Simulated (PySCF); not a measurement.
# C₈H₉N: runs on many settings, part 2 of 2

PySCF 2.14.0. Atoms count from 0. The steps go on from the part before.

### 4 NMR shieldings: PBE0/6-31++G** in dimethylsulfoxide

What the job is given:

```
{"job": {"kind": "nmr", "xc": "PBE0", "basis": "6-31++G**", "solvent": "dimethylsulfoxide", "pop": false}, "charge": 0, "multiplicity": 1}
H      4.262340     0.444651    -0.165395
N      3.480426     0.056465     0.356624
C      2.363841     0.110805    -0.217717
C      1.166928    -0.414786     0.449399
C      0.086315    -1.038663    -0.390746
C     -1.034424    -0.865258     0.586120
C     -2.457438    -0.889426     0.088738
C     -0.152476     0.302383     0.216791
C     -0.436537     1.589157    -0.246486
C     -0.685735     2.701405    -0.625710
H      2.184440     0.538111    -1.215950
H      1.365831    -0.822047     1.437009
H      0.107489    -1.403098    -1.395611
H     -0.906839    -1.289490     1.580246
H     -3.104323    -0.338150     0.768657
H     -2.819402    -1.914359     0.026104
H     -2.524356    -0.433265    -0.896617
H     -0.904837     3.671883    -0.955431
```

Level: GIAO PBE0/6-31++G** NMR shielding, non-relativistic, IEF-PCM dimethylsulfoxide.

Output:

```text
coarse grid: 15336 points
cycle   1  E = -364.4767700374  dE =  1.640e+00  |g| = 4.615e-01  |ddm| = 5.952e+01
cycle   2  E = -364.4540537747  dE =  2.272e-02  |g| = 5.757e-01  |ddm| = 8.838e+00
cycle   3  E = -364.5286762134  dE = -7.462e-02  |g| = 1.346e-01  |ddm| = 2.798e+00
cycle   4  E = -364.5328988225  dE = -4.223e-03  |g| = 3.132e-02  |ddm| = 1.206e+00
cycle   5  E = -364.5330820679  dE = -1.832e-04  |g| = 1.704e-02  |ddm| = 3.354e-01
cycle   6  E = -364.5331506681  dE = -6.860e-05  |g| = 3.575e-03  |ddm| = 9.009e-02
cycle   7  E = -364.5331537402  dE = -3.072e-06  |g| = 8.730e-04  |ddm| = 2.676e-02
final grid: 149008 points
cycle   8  E = -364.4537612289  dE = -4.840e-05  |g| = 8.183e-03  |ddm| = 3.864e-01
cycle   9  E = -364.4537597509  dE =  1.478e-06  |g| = 8.714e-03  |ddm| = 2.828e-01
cycle  10  E = -364.4537794218  dE = -1.967e-05  |g| = 1.286e-03  |ddm| = 1.306e-01
cycle  11  E = -364.4537798248  dE = -4.030e-07  |g| = 3.312e-04  |ddm| = 7.878e-03
cycle  12  E = -364.4537798470  dE = -2.218e-08  |g| = 1.504e-04  |ddm| = 3.061e-03
cycle  13  E = -364.4537798525  dE = -5.532e-09  |g| = 3.639e-05  |ddm| = 1.280e-03
cycle  14  E = -364.4537798528  dE = -2.764e-10  |g| = 1.433e-05  |ddm| = 3.225e-04
converged SCF energy = -364.4537798528

GIAO shielding tensors (ppm)
atom      isotropic    diamagn.    paramagn.     s11        s22        s33       span
  0 H       21.274      24.926      -3.653     15.979     23.586     24.257      8.278
  1 N      -25.274     311.673    -336.947   -284.516    -40.180    248.876    533.393
  2 C       32.182     258.503    -226.321    -57.616     16.435    137.728    195.344
  3 C      144.337     273.004    -128.667    118.507    127.930    186.573     68.066
  4 C      172.310     231.938     -59.628    138.756    182.662    195.513     56.757
  5 C      155.474     270.991    -115.517    129.642    150.439    186.341     56.699
  6 C      184.193     239.640     -55.447    171.330    178.176    203.074     31.744
  7 C      185.223     261.911     -76.688    146.464    197.542    211.661     65.197
  8 C      119.927     225.375    -105.448     25.836     41.541    292.405    266.569
  9 C      127.223     283.265    -156.042     55.526     72.624    253.519    197.993
 10 H       23.481      31.134      -7.653     21.187     21.785     27.472      6.285
 11 H       30.006      36.121      -6.115     24.404     28.945     36.668     12.264
 12 H       28.738      28.305       0.433     24.207     26.534     35.472     11.265
 13 H       30.299      35.322      -5.023     23.266     29.494     38.137     14.870
 14 H       30.393      28.089       2.304     25.724     27.788     37.668     11.944
 15 H       30.294      28.405       1.888     25.465     27.539     37.878     12.413
 16 H       30.999      27.005       3.994     26.373     30.175     36.450     10.077
 17 H       29.599      31.277      -1.677     24.064     24.237     40.496     16.432
```

It took 18 s on 1 thread of AMD EPYC 9R45, shared host; peak memory 1.1 GiB.

Key values: σ C2 32.2, C8 119.9, C9 127.2, C3 144.3, H0 21.27, H10 23.48 ppm.

### 5 Shielding tensors: OPBE/3-21G

The job, as its differences from that of step 4:

```diff
@@ -1,2 +1,2 @@
-{"job": {"kind": "nmr", "xc": "PBE0", "basis": "6-31++G**", "solvent": "dimethylsulfoxide", "pop": false}, "charge": 0, "multiplicity": 1}
+{"job": {"kind": "nmr", "xc": "OPBE", "basis": "3-21G", "pop": false, "scf": {"guess": "sap"}}, "charge": 0, "multiplicity": 1}
 H      4.262340     0.444651    -0.165395
```

With the program's defaults for keys left out, this is: GIAO OPBE/3-21G NMR shielding, non-relativistic, gas phase.

Output:

```text
final grid: 149008 points
cycle   1  E = -320.3773427185  dE =  3.665e+01  |g| = 8.586e+00  |ddm| = 4.602e+01
cycle   2  E = -256.1345089709  dE =  6.424e+01  |g| = 1.075e+01  |ddm| = 1.124e+02
cycle   3  E = -345.6185554199  dE = -8.948e+01  |g| = 6.678e+00  |ddm| = 1.124e+02
cycle   4  E = -349.5645671176  dE = -3.946e+00  |g| = 4.739e+00  |ddm| = 3.168e+01
cycle   5  E = -348.1538088521  dE =  1.411e+00  |g| = 5.237e+00  |ddm| = 3.099e+01
cycle   6  E = -359.3592123578  dE = -1.121e+01  |g| = 2.679e+00  |ddm| = 2.092e+01
cycle   7  E = -362.2616882281  dE = -2.902e+00  |g| = 1.191e+00  |ddm| = 5.158e+00
cycle   8  E = -362.5812305769  dE = -3.195e-01  |g| = 5.913e-01  |ddm| = 2.510e+00
cycle   9  E = -362.6077773669  dE = -2.655e-02  |g| = 4.734e-01  |ddm| = 1.066e+00
cycle  10  E = -362.6537815169  dE = -4.600e-02  |g| = 2.788e-01  |ddm| = 6.494e-01
cycle  11  E = -362.6706412971  dE = -1.686e-02  |g| = 1.270e-01  |ddm| = 4.572e-01
cycle  12  E = -362.6744370229  dE = -3.796e-03  |g| = 4.906e-02  |ddm| = 2.629e-01
cycle  13  E = -362.6749242891  dE = -4.873e-04  |g| = 3.216e-02  |ddm| = 1.235e-01
cycle  14  E = -362.6751555688  dE = -2.313e-04  |g| = 1.192e-02  |ddm| = 5.458e-02
cycle  15  E = -362.6751887100  dE = -3.314e-05  |g| = 4.417e-03  |ddm| = 1.733e-02
cycle  16  E = -362.6751936010  dE = -4.891e-06  |g| = 9.779e-04  |ddm| = 5.640e-03
cycle  17  E = -362.6751938166  dE = -2.156e-07  |g| = 3.633e-04  |ddm| = 1.636e-03
cycle  18  E = -362.6751938437  dE = -2.710e-08  |g| = 1.788e-04  |ddm| = 7.464e-04
cycle  19  E = -362.6751938514  dE = -7.688e-09  |g| = 4.527e-05  |ddm| = 2.550e-04
cycle  20  E = -362.6751938516  dE = -2.492e-10  |g| = 3.359e-05  |ddm| = 1.407e-04
cycle  21  E = -362.6751938519  dE = -3.009e-10  |g| = 9.365e-06  |ddm| = 6.664e-05
converged SCF energy = -362.6751938519

GIAO shielding tensors (ppm)
atom      isotropic    diamagn.    paramagn.     s11        s22        s33       span
  0 H       21.773      29.731      -7.958     13.846     23.236     28.237     14.392
  1 N      -29.517     313.384    -342.901   -329.890     -5.678    247.017    576.907
  2 C       67.316     249.432    -182.116    -11.370     66.516    146.801    158.171
  3 C      161.402     244.410     -83.008    139.290    148.516    196.401     57.112
  4 C      185.269     252.409     -67.140    155.744    194.549    205.514     49.769
  5 C      170.663     244.155     -73.492    148.200    165.331    198.459     50.260
  6 C      192.504     247.092     -54.587    182.046    185.089    210.378     28.333
  7 C      195.704     252.623     -56.919    160.864    209.929    216.320     55.456
  8 C      139.050     257.738    -118.688     59.422     69.085    288.643    229.221
  9 C      140.625     271.042    -130.418     77.353     89.818    254.703    177.350
 10 H       24.652      29.160      -4.509     22.130     24.953     26.872      4.742
 11 H       31.055      31.451      -0.395     25.432     29.069     38.665     13.233
 12 H       30.707      32.067      -1.361     26.325     28.750     37.046     10.722
 13 H       31.260      31.058       0.202     24.127     30.331     39.323     15.196
 14 H       31.579      29.415       2.164     26.763     28.900     39.074     12.311
 15 H       31.731      29.952       1.780     26.783     29.065     39.346     12.563
 16 H       32.078      28.954       3.124     27.077     31.222     37.934     10.857
 17 H       31.056      30.503       0.553     26.074     26.114     40.981     14.907
```

Wall time 12 s (1 thread of AMD EPYC 9R45, shared host).

This run: δ C2 142.0, C8 70.2, C9 68.7, C3 47.9, H0 11.46, H10 8.59 ppm.

### 6 Shielding tensors: M06-2X/pcSseg-1

The job, as its differences from that of step 5:

```diff
@@ -1,2 +1,2 @@
-{"job": {"kind": "nmr", "xc": "OPBE", "basis": "3-21G", "pop": false, "scf": {"guess": "sap"}}, "charge": 0, "multiplicity": 1}
+{"job": {"kind": "nmr", "xc": "M06-2X", "basis": "pcSseg-1", "pop": true, "scf": {"diis": false, "max_cycle": 73}}, "charge": 0, "multiplicity": 1}
 H      4.262340     0.444651    -0.165395
```

With the program's defaults for keys left out, this is: GIAO M06-2X/pcSseg-1 NMR shielding, non-relativistic, gas phase.

Output:

```text
final grid: 149008 points
cycle   1  E = -364.6041736443  dE =  2.149e+00  |g| = 4.557e-01  |ddm| = 4.121e+00
cycle   2  E = -364.6041490346  dE =  2.461e-05  |g| = 5.152e-01  |ddm| = 1.112e+00
cycle   3  E = -364.5389532930  dE =  6.520e-02  |g| = 7.614e-01  |ddm| = 1.182e+00
cycle   4  E = -364.3531033438  dE =  1.858e-01  |g| = 1.159e+00  |ddm| = 1.896e+00
cycle   5  E = -363.9403743159  dE =  4.127e-01  |g| = 1.818e+00  |ddm| = 2.745e+00
cycle   6  E = -362.5525638892  dE =  1.388e+00  |g| = 2.886e+00  |ddm| = 6.854e+00
cycle   7  E = -356.0807116124  dE =  6.472e+00  |g| = 5.464e+00  |ddm| = 9.323e+00
cycle   8  E = -313.1271072955  dE =  4.295e+01  |g| = 1.155e+01  |ddm| = 1.827e+01
cycle   9  E = -149.1489316232  dE =  1.640e+02  |g| = 2.078e+01  |ddm| = 5.656e+01
cycle  10  E = -90.6696112231  dE =  5.848e+01  |g| = 2.244e+01  |ddm| = 6.153e+01
[... 53 cycles left out ...]
cycle  64  E = -14.2115144439  dE = -2.550e+02  |g| = 2.409e+01  |ddm| = 4.923e+01
cycle  65  E = 240.7813273883  dE =  2.550e+02  |g| = 2.993e+01  |ddm| = 4.923e+01
cycle  66  E = -14.2115144439  dE = -2.550e+02  |g| = 2.409e+01  |ddm| = 4.923e+01
cycle  67  E = 240.7813273883  dE =  2.550e+02  |g| = 2.993e+01  |ddm| = 4.923e+01
cycle  68  E = -14.2115144439  dE = -2.550e+02  |g| = 2.409e+01  |ddm| = 4.923e+01
cycle  69  E = 240.7813273883  dE =  2.550e+02  |g| = 2.993e+01  |ddm| = 4.923e+01
cycle  70  E = -14.2115144439  dE = -2.550e+02  |g| = 2.409e+01  |ddm| = 4.923e+01
cycle  71  E = 240.7813273883  dE =  2.550e+02  |g| = 2.993e+01  |ddm| = 4.923e+01
cycle  72  E = -14.2115144439  dE = -2.550e+02  |g| = 2.409e+01  |ddm| = 4.923e+01
cycle  73  E = 240.7813273883  dE =  2.550e+02  |g| = 2.993e+01  |ddm| = 4.923e+01
SCF not converged, last energy = 240.7813273883
```

Run time: 65 s. Hardware: 1 thread of AMD EPYC 9R45, shared host; peak memory 0.81 GiB.

Diagnosis: The SCF swings between two densities 254.99 Eh apart: plain iteration without DIIS overshoots. Cure: turn DIIS on. Numbers printed on the way are no properties of the molecule.

### 7 Comparing the runs: NMR shifts

Isotropic shieldings (ppm) of some atoms, chosen among heavy atoms and hydrogens apart, with basis size and wall time:

```
                                run    C2     C8     C9     C3    H12    H17     N1  functions  time
                      PBE0/pcSseg-1  14.2  103.1  106.4  131.8  29.36  29.94  -94.0        198  16 s
PBE0/6-31++G** in dimethylsulfoxide  32.2  119.9  127.2  144.3  28.74  29.60  -25.3        216  18 s
                         OPBE/3-21G  67.3  139.1  140.6  161.4  30.71  31.06  -29.5         99  12 s
```

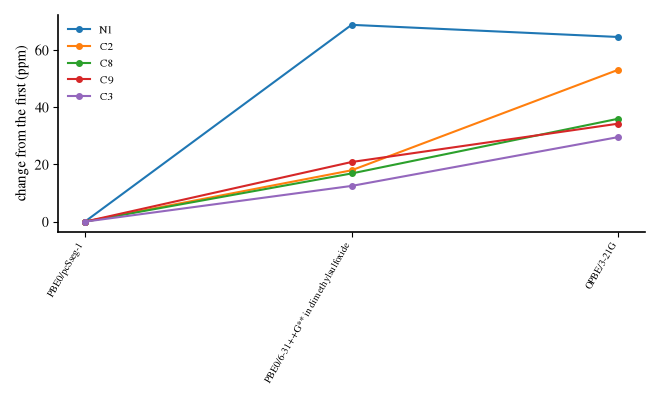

How five of the tabulated atoms move from run to run.

### 8 Summary of results

The summary covers parts 1 to 2.

```
                                                              quantity                                                value
                                ¹³C shifts against TMS (PBE0/pcSseg-1)  172.7, 83.8, 80.6, 55.1, 43.5, 25.2, 15.7, 12.9 ppm
¹H shifts against TMS (PBE0/pcSseg-1, means over atoms taken as alike)        10.96, 7.94, 2.35, 1.77, 1.74, 1.26, 1.17 ppm
                                ¹⁵N shifts against NH3 (PBE0/pcSseg-1)                                            361.8 ppm
                                       lowest singlet (PBE0/def2-SVPD)                          5.07 eV (244 nm), f = 0.001
                              brightest single state of those computed                          state 4, 6.03 eV, f = 0.077
                                                        lowest triplet                                              4.25 eV
                                          range of the shielding of N1                                   -94.0 to -25.3 ppm
                                         property runs in this session      5, of which 1 failed and 0 gave unsound results
```

Single values in the summary come from the first sound run of each kind (PBE0/pcSseg-1; PBE0/def2-SVPD), which need not be the best level. At PBE0/pcSseg-1: The widest tensor belongs to N1: span 665 ppm, with a paramagnetic part of -408 ppm. The first singlet state (HOMO−1→LUMO 0.82, HOMO−2→LUMO 0.11) lies at 5.07 eV and is dark; of the 6 states computed, the strongest absorption comes from state 4 at 6.03 eV. The lowest triplet lies 0.82 eV below the lowest singlet (triplets in Tamm-Dancoff, singlets in full TDDFT). In ppm, N1 moves most: its shielding spreads over 68.8 ppm, from -94.0 (PBE0/pcSseg-1) to -25.3 (PBE0/6-31++G** in dimethylsulfoxide).
